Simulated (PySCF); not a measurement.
**C₃H₇F₃OSi: density, localisation and related maps**

Input file:

```
{"job": {"kind": "uv", "xc": "CAM-B3LYP", "basis": "def2-SVPD", "ip": true, "dynamic": true}, "charge": 0, "multiplicity": 1}
C     -0.973044     1.257965    -0.710140
C     -0.117344     0.029809    -0.489796
O      0.896728     0.323853     0.422469
Si     2.356911    -0.483403     0.592172
C     -0.942945    -1.143404     0.026922
F     -1.556028    -0.865982     1.173805
F     -1.873284    -1.495453    -0.864265
F     -0.158887    -2.210619     0.234435
H     -1.777800     1.054831    -1.429525
H     -1.413980     1.578549     0.244089
H     -0.344211     2.071355    -1.094850
H      0.300785    -0.319548    -1.455268
H      2.285240    -1.561350     1.617454
H      2.738516    -1.066422    -0.732217
H      3.351617     0.538334     1.019382
```

Command:

```sh
OMP_NUM_THREADS=1 python probes_run.py task.json out
```

Geometry: PBE0-D3(BJ)/def2-SVP.

Method: PySCF 2.14.0, CAM-B3LYP/def2-SVPD, SCF density, gas phase.

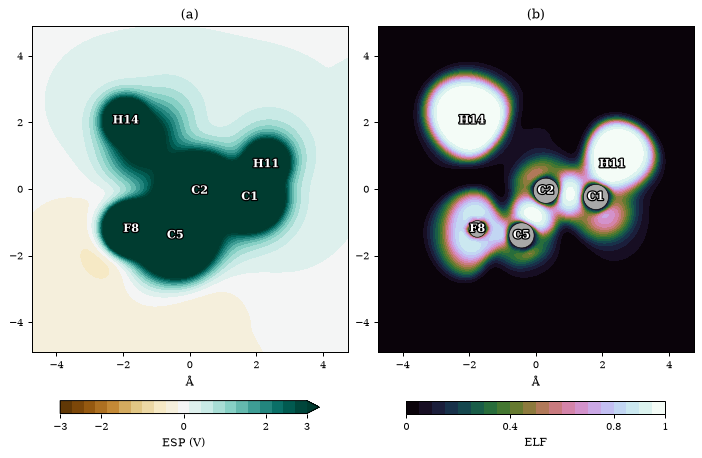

Figure 1. (a) electrostatic potential; (b) ELF on the plane of atoms C2, C5 and F8. Grey discs cover the atomic cores in the ELF map.

### What do the fields say about this system?

The section cuts through C, F and H sites. C–F (1.34 Å): the ELF peaks at about 0.85 between the atoms, as expected for a shared but strongly polarised pair. C–C (1.51 Å): the ELF peaks at about 0.95 between the atoms; a covalent bond. C–H (1.10 Å): the ELF climbs to about 1 towards the hydrogen, as it does in any bond to H: an ordinary covalent bond to hydrogen. The ELF also peaks beside F8, away from the bonds: lone-pair regions. In this plane, outside the dense part of the molecule, the potential is most negative (−0.5 V) near F8.

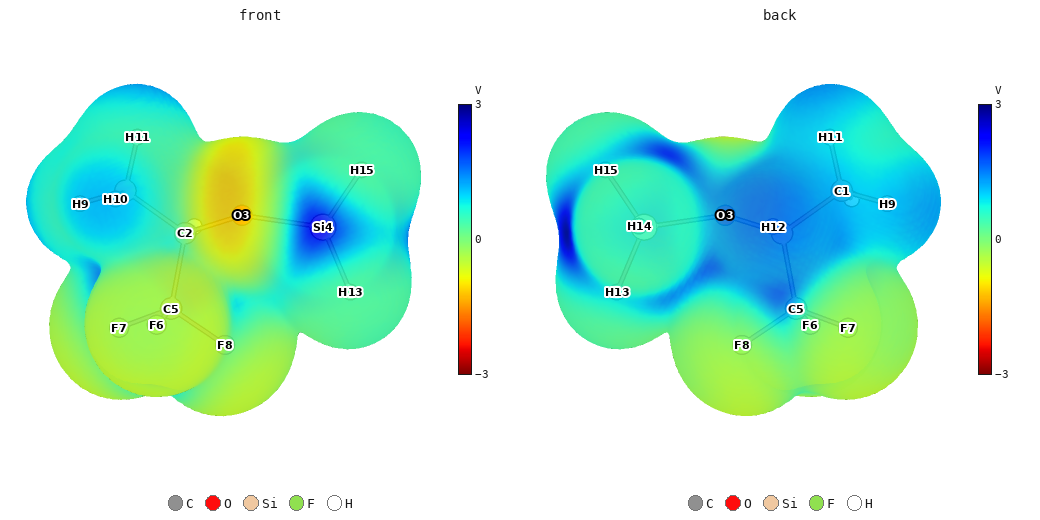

Figure 2. The electrostatic potential painted on the density surface at 0.004 e/bohr³, seen from the front and from behind; red is negative and blue positive.

### Where is the surface potential most negative and most positive?

The most negative region (about −1.1 V) lies over O3, the most positive (about +2.4 V) over Si4. O3 is a likely acceptor of a hydrogen bond.

### How polar is the molecule by this calculation?

Its dipole moment is 1.93 D.

Cost: the TDDFT CAM-B3LYP/def2-SVPD run behind this (15 atoms in its input) took 6.9 min of wall time on one thread of Intel Xeon at 2.5 GHz, with a peak memory of 1.1 GiB. The host was shared with other jobs.
